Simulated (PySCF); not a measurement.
## Electronic structure of LaO (doublet) in real space

```xyz
2

La    0.0000    0.0000   -0.1895
O     0.0000    0.0000    1.6455
```

All numbers below come from PySCF, PBE0/x2c-SVPall, spin-free X2C-1e, Gaussian nucleus, at a bond length of 1.835 Å.

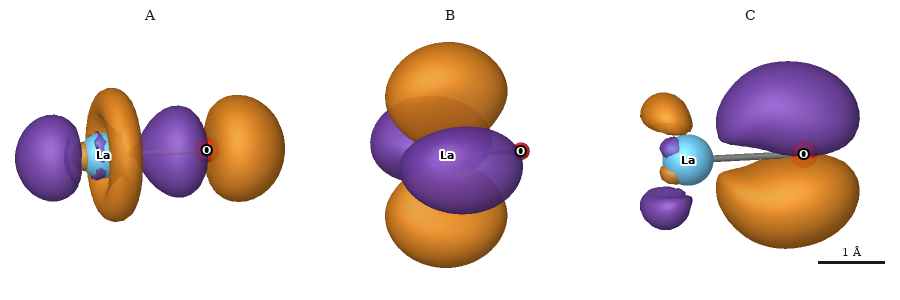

Figure 1. Three frontier α-spin orbitals, each drawn at the value that holds 80 % of its norm (orange and purple are the two phases), in no order; of a degenerate pair one member is drawn.

**Label each orbital by symmetry, say whether it is occupied, and order them by energy.**

Orbital C: π, occupied in this spin, −8.33 eV; mainly on O (75 %).
Orbital A: σ, occupied in this spin, −7.67 eV; shared between the atoms (La 35 %, O 65 %).
Orbital B: δ, empty in this spin, −1.50 eV; almost wholly on La.

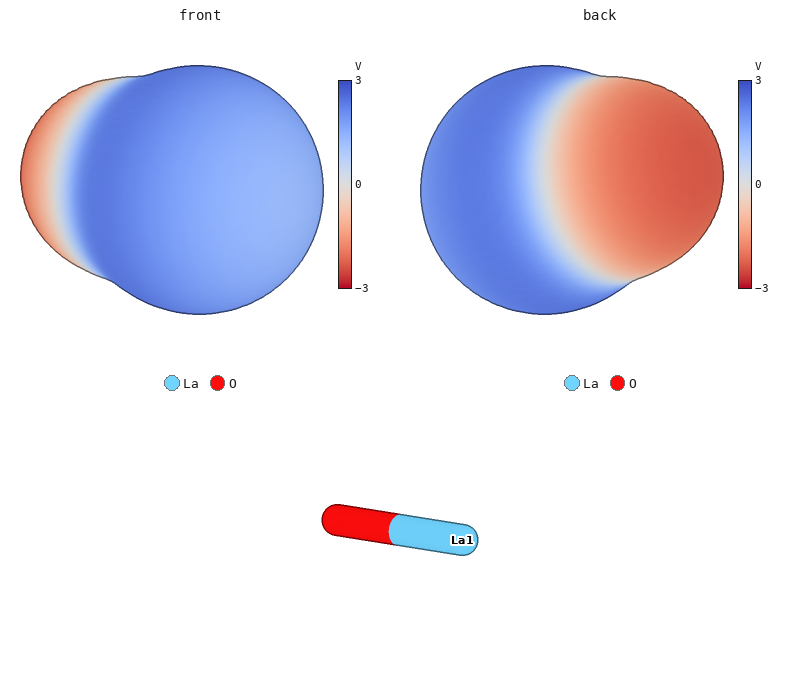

Figure 2. The electrostatic potential painted on the density surface at 0.002 e/bohr³, seen from the front and from behind; red is negative and blue positive. The bare structure is drawn below in the same view.

**Where is the surface potential most negative and most positive?**

The most negative region (about −2.3 V) lies over O2, the most positive (about +2.3 V) over La1. O2 is a likely acceptor of a hydrogen bond.
